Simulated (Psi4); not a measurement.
Run report: GeH₂, property calculation

- system: GeH₂, SMILES [GeH2]
- method: M06-L/def2-TZVPD, RKS (Psi4 1.11)

The geometry comes from this level: PBE0-D4/def2-TZVP.

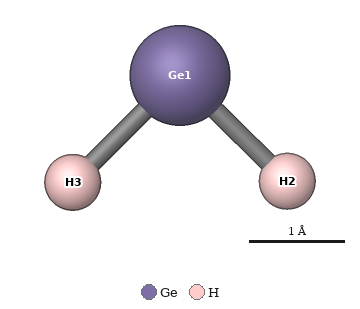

The input geometry (ball-and-stick view, seen on its broad side; atoms are numbered from 1 in the order of the input). Sticks mark near contacts. Bond lengths as drawn: Ge–H 1.59 Å.

Input file (geh2.py)
```python
import psi4

psi4.set_memory('1600 MB')
psi4.set_num_threads(1)
psi4.core.set_output_file('geh2.out', False)

mol = psi4.geometry("""
Ge    -0.570100     0.405100    -0.263700
H      0.783000     0.743600     0.509000
H     -0.212900    -1.148700    -0.245300
symmetry c1
""")

options = {'basis': 'def2-TZVPD', 'puream': True, 'scf_type': 'pk', 'dft_radial_points': 35, 'dft_spherical_points': 110}
psi4.set_options(options)

e, wfn = psi4.energy('M06-L', return_wfn=True)
psi4.oeprop(wfn, 'DIPOLE', 'QUADRUPOLE', 'MULLIKEN_CHARGES', 'LOWDIN_CHARGES')
print(f'total energy {e:.8f} hartree = {e * 27.211386:.5f} eV')
for k, v in sorted(psi4.core.scalar_variables().items()):
    print(f'{k:45s} {v:18.10f}')
```

Launch command:
```bash
python geh2.py
```

What the program printed
```
=> Loading Basis Set <=

    Name: DEF2-TZVPD
    Role: ORBITAL
    Keyword: BASIS

         ---------------------------------------------------------
                                   SCF
                              RKS Reference
                        1 Threads,   1525 MiB Core
         ---------------------------------------------------------

  ==> Geometry <==

    Molecular point group: c1
    Full point group: Cs

    Geometry (in Angstrom), charge = 0, multiplicity = 1:

       Center              X                  Y                   Z               Mass
    ------------   -----------------  -----------------  -----------------  -----------------
         GE          -0.024958252672     0.016208590655     0.000000000000    73.921177761000
         H            1.532865847906     0.356372112592    -0.000000000000     1.007825032230
         H            0.297752933533    -1.545227392759    -0.000000000000     1.007825032230

  Running in c1 symmetry.

  Rotational constants: A =      6.83497  B =      6.50645  C =      3.33333 [cm^-1]
  Rotational constants: A = 204907.26324  B = 195058.57099  C =  99930.83042 [MHz]
  Nuclear repulsion =   21.473702028079785

  Charge       = 0
  Multiplicity = 1
  Electrons    = 34
  Nalpha       = 17
  Nbeta        = 17

  ==> Algorithm <==

  SCF Algorithm Type is PK.
  DIIS enabled.
  MOM disabled.
  Fractional occupation disabled.
  Guess Type is SAD.
  Energy threshold   = 1.00e-06
  Density threshold  = 1.00e-06
  Integral threshold = 1.00e-12

  ==> Primary Basis <==

  Basis Set: DEF2-TZVPD
    Blend: DEF2-TZVPD
    Number of shells: 28
    Number of basis functions: 72
    Number of Cartesian functions: 80
    Spherical Harmonics?: true
    Max angular momentum: 3

  ==> DFT Potential <==

   => LibXC <=

    Version 7.1.2

   => Composite Functional: M06-L <=

    M06-L Meta-GGA XC Functional

    Deriv               =              1
    GGA                 =           TRUE
    Meta                =           TRUE

    Exchange Hybrid     =          FALSE
    MP2 Hybrid          =          FALSE

   => Exchange Functionals <=

    1.0000   XC_MGGA_X_M06_L

   => Correlation Functionals <=

    1.0000   XC_MGGA_C_M06_L

   => LibXC Density Thresholds  <==

    XC_MGGA_C_M06_L:  1.00E-12
    XC_MGGA_X_M06_L:  1.00E-15

   => Molecular Quadrature <=

    Radial Scheme          =       TREUTLER
    Pruning Scheme         =           NONE
    Nuclear Scheme         =       TREUTLER

    Blocking Scheme        =         OCTREE
    BS radius alpha        =              1
    Pruning alpha          =              1
    Radial Points          =             35
    Spherical Points       =            110
    Total Points           =          11379
    Total Blocks           =            117
    Max Points             =            253
    Max Functions          =             72
    Weights Tolerance      =       1.00E-15

  ==> Integral Setup <==

  Using in-core PK algorithm.
   Calculation information:
      Number of atoms:                   3
      Number of AO shells:              28
      Number of primitives:             54
      Number of atomic orbitals:        80
      Number of basis functions:        72

      Integral cutoff                 1.00e-12
      Number of threads:                 1

  Performing in-core PK
  Using 6909012 doubles for integral storage.
  We computed 82621 shell quartets total.
  Whereas there are 82621 unique shell quartets.

  ==> DiskJK: Disk-Based J/K Matrices <==

    J tasked:                  Yes
    K tasked:                   No
    wK tasked:                  No
    Memory [MiB]:             1087
    Schwarz Cutoff:          1E-12

  Cached 100.0% of DFT collocation blocks in 0.056 [GiB].

  Minimum eigenvalue in the overlap matrix is 1.1606879052E-03.
  Reciprocal condition number of the overlap matrix is 2.2141252489E-04.
    Using symmetric orthogonalization.

  ==> Pre-Iterations <==

  SCF Guess: Superposition of Atomic Densities via on-the-fly atomic UHF (no occupation information).

   -------------------------
    Irrep   Nso     Nmo
   -------------------------
     A         72      72
   -------------------------
    Total      72      72
   -------------------------

  ==> Iterations <==

                        Total Energy        Delta E     RMS |[F,P]|

   @RKS iter SAD: -2074.74834519233082   -2.07475e+03   0.00000e+00
   @RKS iter   1: -2076.53813681388647   -1.78979e+00   4.32951e-02 ADIIS/DIIS
   @RKS iter   2: -2069.49847568013593    7.03966e+00   1.11969e-01 ADIIS
   @RKS iter   3: -2077.70033148258062   -8.20186e+00   2.36772e-02 ADIIS/DIIS
   @RKS iter   4: -2078.07759084258214   -3.77259e-01   1.90893e-03 ADIIS/DIIS
   @RKS iter   5: -2078.08020639855204   -2.61556e-03   1.73613e-04 ADIIS/DIIS
   @RKS iter   6: -2078.08030253842298   -9.61399e-05   4.73877e-05 DIIS
   @RKS iter   7: -2078.08031123006276   -8.69164e-06   1.50760e-05 DIIS
   @RKS iter   8: -2078.08031236125817   -1.13120e-06   2.38548e-06 DIIS
   @RKS iter   9: -2078.08031238970307   -2.84449e-08   3.42927e-07 DIIS
  Energy and wave function converged.

  ==> Post-Iterations <==

   Electrons on quadrature grid:
      Ntotal   =   34.0003216228 ; deviation = 3.216e-04

    Orbital Energies [Eh]
    ---------------------

    Doubly Occupied:

       1A   -397.862804     2A    -49.740728     3A    -44.151436
       4A    -44.147626     5A    -44.146816     6A     -6.225688
       7A     -4.350151     8A     -4.335566     9A     -4.332100
      10A     -1.132362    11A     -1.129318    12A     -1.126756
      13A     -1.116845    14A     -1.115778    15A     -0.481337
      16A     -0.287543    17A     -0.218971

    Virtual:

      18A     -0.129944    19A      0.019407    20A      0.021565
      21A      0.071648    22A      0.095230    23A      0.096248
      24A      0.097554    25A      0.132017    26A      0.153040
      27A      0.166819    28A      0.167319    29A      0.226126
      30A      0.230072    31A      0.240624    32A      0.264692
      33A      0.298572    34A      0.315988    35A      0.317100
      36A      0.327883    37A      0.399778    38A      0.426467
      39A      0.446875    40A      0.463026    41A      0.538285
      42A      0.590281    43A      0.644422    44A      1.001828
      45A      1.002134    46A      1.005585    47A      1.043611
      48A      1.057102    49A      1.067160    50A      1.082184
      51A      1.097874    52A      1.123651    53A      1.147870
      54A      1.234643    55A      1.261052    56A      1.810409
      57A      1.875556    58A      1.950980    59A      2.055744
      60A      2.335550    61A      2.521014    62A      2.680257
      63A      2.768515    64A      2.770599    65A      2.799030
      66A      2.821466    67A      2.966082    68A      3.057106
      69A      3.742963    70A      4.103631    71A      4.370049
      72A      5.398087

    Final Occupation by Irrep:
              A
    DOCC [    17 ]
    NA   [    17 ]
    NB   [    17 ]

  @RKS Final Energy: -2078.08031238970307

   => Energetics <=

    Nuclear Repulsion Energy =             21.4737020280797850
    One-Electron Energy =               -2938.7529325282571335
    Two-Electron Energy =                 918.9106517621652301
    DFT Exchange-Correlation Energy =     -79.7117336516912331
    Empirical Dispersion Energy =           0.0000000000000000
    VV10 Nonlocal Energy =                  0.0000000000000000
    Total Energy =                      -2078.0803123897030673

Computation Completed

Properties will be evaluated at   0.000000,   0.000000,   0.000000 [a0]

Properties computed using the SCF density matrix

 Multipole Moments:

 ------------------------------------------------------------------------------------
     Multipole            Electronic (a.u.)      Nuclear  (a.u.)        Total (a.u.)
 ------------------------------------------------------------------------------------

 L = 1.  Multiply by 2.5417464519 to convert [e a0] to [Debye]
 Dipole X            :         -2.0104881            1.9501117           -0.0603764
 Dipole Y            :          1.3056115           -1.2664574            0.0391541
 Dipole Z            :          0.0000000           -0.0000000            0.0000000
 Magnitude           :                                                    0.0719608

 ------------------------------------------------------------------------------------

	total time  =          1 seconds =       0.02 minutes

Properties will be evaluated at   0.000000,   0.000000,   0.000000 [a0]
OEProp: No title given, name of density matrix used for the following properties is 'SCF density'

 Multipole Moments:

 ------------------------------------------------------------------------------------
     Multipole            Electronic (a.u.)      Nuclear  (a.u.)        Total (a.u.)
 ------------------------------------------------------------------------------------

 L = 1.  Multiply by 2.5417464519 to convert [e a0] to [Debye]
 Dipole X            :         -2.0104881            1.9501117           -0.0603764
 Dipole Y            :          1.3056115           -1.2664574            0.0391541
 Dipole Z            :          0.0000000           -0.0000000            0.0000000
 Magnitude           :                                                    0.0719608

 L = 2.  Multiply by 1.3450342976 to convert [e a0^2] to [Debye ang]
 Quadrupole XX       :        -25.0016913            8.7786336          -16.2230577
 Quadrupole XY       :          0.3623146            0.2615070            0.6238217
 Quadrupole XZ       :         -0.0000000           -0.0000000           -0.0000000
 Quadrupole YY       :        -24.6778963            9.0102814          -15.6676149
 Quadrupole YZ       :         -0.0000000            0.0000000           -0.0000000
 Quadrupole ZZ       :        -11.9693248            0.0000000          -11.9693248
 Traceless XX        :         -4.4520539            2.8489953           -1.6030586
 Traceless YY        :         -4.1282588            3.0806431           -1.0476158
 Traceless ZZ        :          8.5803127           -5.9296383            2.6506744

 ------------------------------------------------------------------------------------
  Mulliken Charges: (a.u.)
   Center  Symbol    Alpha    Beta     Spin     Total
       1    GE    15.76134 15.76134  0.00000  0.47732
       2     H     0.61932  0.61932  0.00000 -0.23864
       3     H     0.61934  0.61934  0.00000 -0.23868

   Total alpha = 17.00000, Total beta = 17.00000, Total charge =  0.00000

  Lowdin Charges: (a.u.)
   Center  Symbol    Alpha    Beta     Spin     Total
       1    GE    15.68735 15.68735  0.00000  0.62529
       2     H     0.65631  0.65631  0.00000 -0.31262
       3     H     0.65634  0.65634  0.00000 -0.31267

  Total alpha = 17.00000, Total beta = 17.00000, Total charge =  0.00000
```

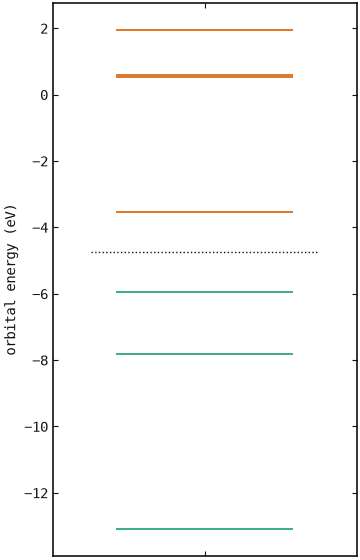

Orbital energies near the frontier; the dotted line parts filled from empty levels, and levels within 0.02 eV of each other stand side by side. Highest filled −5.96 eV, lowest empty −3.54 eV, 2.42 eV apart.

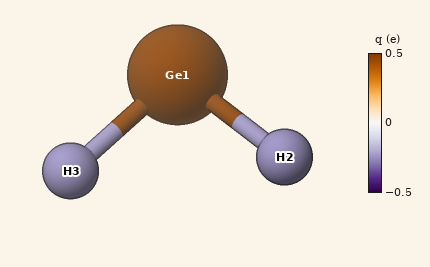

Mulliken charges, as the colour of each atom (ball-and-stick view, seen at a tilt; atoms are numbered from 1 in the order of the input). By element: Ge +0.48 and H −0.24 e.

Results in brief

- outcome: converged
- total energy: −2078.080312 hartree
- basis functions: 72
- HOMO: −5.96 eV
- LUMO: −3.54 eV
- dipole moment: 0.18 D
- hardware: 1 thread of Intel Xeon (Sapphire Rapids), 64 GiB of memory available, shared host
- wall time: 2.8 s
- peak memory: 0.34 GiB
